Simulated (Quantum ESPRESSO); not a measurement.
## HfO2 (tetragonal): which axis gives way under pressure?

Cell and atoms of tetragonal HfO2 are relaxed at set pressures, to see how each axis shrinks. The phase is followed to these pressures whether or not it stays the stable one.

Calculated with Quantum ESPRESSO 7.5, PBEsol, PseudoDojo 0.4.1 norm-conserving potentials, cutoff 1170 eV, Fermi–Dirac smearing 0.02 eV, k-mesh 8×8×6, no spin polarisation, no spin-orbit coupling.

Reference cell, relaxed at zero pressure with PBEsol (P4_2/nmc): a = 3.5521 Å, b = 3.5521 Å, c = 5.1490 Å, α = 90.00°, β = 90.00°, γ = 90.00°.

```
atom       x       y       z
  Hf  0.0000  0.0000  0.0000
  Hf  0.5000  0.5000  0.5000
   O  0.0000  0.5000  0.1990
   O  0.0000  0.5000  0.6990
   O  0.5000  0.0000  0.3010
   O  0.5000  0.0000  0.8010
```

```
P (GPa)   a (Å)   c (Å)     c/a
  −3.99  3.5713  5.2059  1.4577
   0.00  3.5521  5.1490  1.4496
   4.99  3.5305  5.0896  1.4416
  14.99  3.4920  4.9972  1.4310
  19.99  3.4748  4.9595  1.4273
  29.98  3.4435  4.8952  1.4215
```

**Question.** Give the linear compressibility of each axis at zero pressure, and the edges at 9.99 GPa, a row left out above.

Least squares with l = l0 + l1 P + l2 P² gives for a: l0 = 3.5525 Å, l1 = −4.469e−3 Å/GPa, l2 = 2.80e−5 Å/GPa², so β = −l1/l0 = 1.258 × 10⁻³ GPa⁻¹ and the withheld edge is 3.5107 Å. The run itself gives 3.5105 Å, so the estimate misses by 0.0002 Å; the fitted rows themselves lie up to 0.0005 Å off the law.

Least squares with l = l0 + l1 P + l2 P² gives for c: l0 = 5.1515 Å, l1 = −1.228e−2 Å/GPa, l2 = 1.26e−4 Å/GPa², so β = −l1/l0 = 2.384 × 10⁻³ GPa⁻¹ and the withheld edge is 5.0414 Å. The run itself gives 5.0399 Å, so the estimate misses by 0.0015 Å; the fitted rows themselves lie up to 0.0037 Å off the law.

The compressibilities add to the volume compressibility, 2β_a + β_c = 4.900 × 10⁻³ GPa⁻¹, or B0 ≈ 204 GPa; a parabola over so wide a range errs a few per cent to the stiff side. The c axis is the softest, 1.9 times as compressible as a.

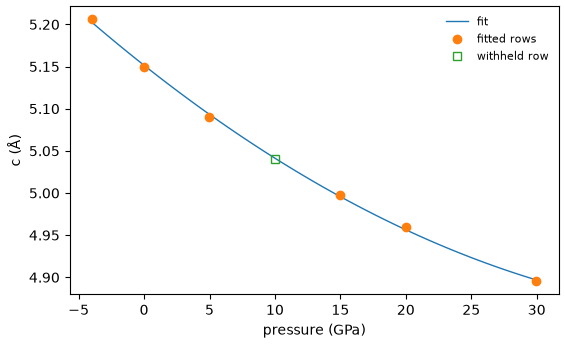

The fitted law, the rows behind it and the withheld row.

Wall times in the study that this comes from, which may hold more runs than are used here (Quantum ESPRESSO's pw.x, PBEsol, HfO2, 6 atoms, k-mesh 8×8×6, cutoff 1170.1 eV), all on 8 MPI ranks of Arm Neoverse V1, shared host:

| run | runs | wall time |
| --- | --- | --- |
| cell relaxation | 1 | 65 s |
| cell relaxation and bands at fixed density | 7 | 77 s to 4.6 min each |

[Logs are printed without paths, hosts, clocks, repeated set-up lines and the standing remarks that a program may print on its own settings, such as how far it seeks lower states.]
